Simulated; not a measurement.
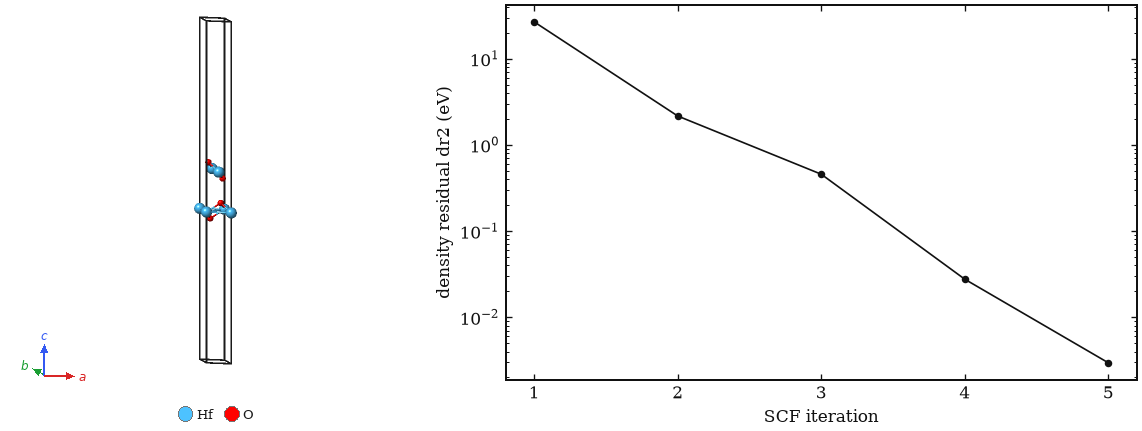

Beside the plot: the structure.

The plot shows the SCF iterations of a calculation: density residual dr2.

HfO2 (slab, 6 atoms in the cell), run with an electronic-structure code.

```
crystal:
  lattice:
    - [3.108789128, 0.0, 0.0]
    - [-1.554394564, 2.6922903599, 0.0]
    - [0.0, 0.0, 41.9251965952]
  atoms:
    - { symbol: Hf, position: [0.0, 0.0, 0.4410945407] }
    - { symbol: O, position: [0.665502676, 1.331005352, 0.4657503472] }
    - { symbol: O, position: [0.3326042372, 0.6652084745, 0.4163605643] }
    - { symbol: Hf, position: [0.5, 0.0, 0.5589054593] }
    - { symbol: O, position: [0.1673957628, 0.3347915255, 0.5836394357] }
    - { symbol: O, position: [-0.165502676, -0.331005352, 0.5342496528] }
  periodic: [true, true, false]
basis:
  ecutwfc: 420
  precision: f64
kpoints:
  mp_grid: { grid: [12, 12, 1] }
hamiltonian:
  xc: pbe
  dispersion: d3bj
  pseudopotentials: { kind: paw_fr }
scf:
  occupations: { method: gaussian, width: 0.02 }
  eigensolver: { kind: davidson }
output:
  forces: true
  eigenvalues: true
  stress: true
magnetization:
  noncollinear: true
  spin_orbit: true
```

Command:
```bash
dft run input.yaml --threads 1 --pin off --max-ram 2560MiB --backend cpu --events-out ev --progress --plain --runs-dir out
```

Question: Did the calculation converge?

Answer: It was still iterating, at step 5, when the time limit ended it. The residual is still falling at the last step (down to 3 × 10⁻³). From the first spectrum the program read the system as an insulator and chose the Resta preconditioner.

Question: Read the residual at the first and at the last step drawn.

Answer: It starts near 27 and ends near 3 × 10⁻³ eV.

The run behind this (6 atoms in its input) was stopped at its time limit after 2.5 min of wall time on one thread of Intel Xeon 6975P-C (Granite Rapids), with a peak memory of 1.8 GiB. The host was shared with other jobs. The program was a development build.
